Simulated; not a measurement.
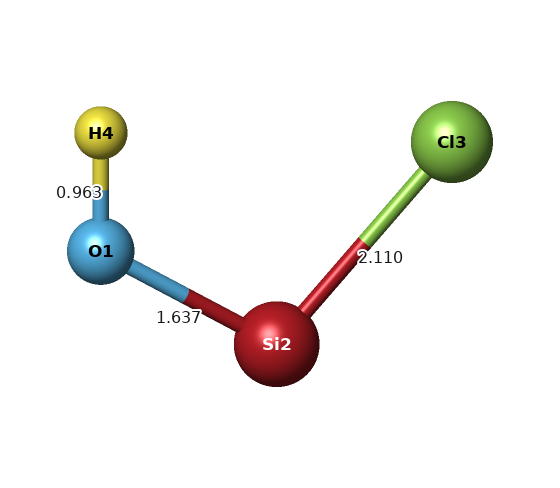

The numbers beside the sticks are distances in Å. Sticks don't show bond order. The computed structure is the end point of a PBE0-D4/def2-TZVP optimisation. No frequency run is at hand to confirm it as a minimum.

Question: Assign a bond order to each marked bond.

Answer: O1–Si2 single; O1–H4 single; Si2–Cl3 single.

Question: Give the structure as SMILES.

Answer: O[Si]Cl

Timing: the calculation behind this (4 atoms in its input) took 14 s of wall time on 2 threads (processor not recorded). The program was a development build.
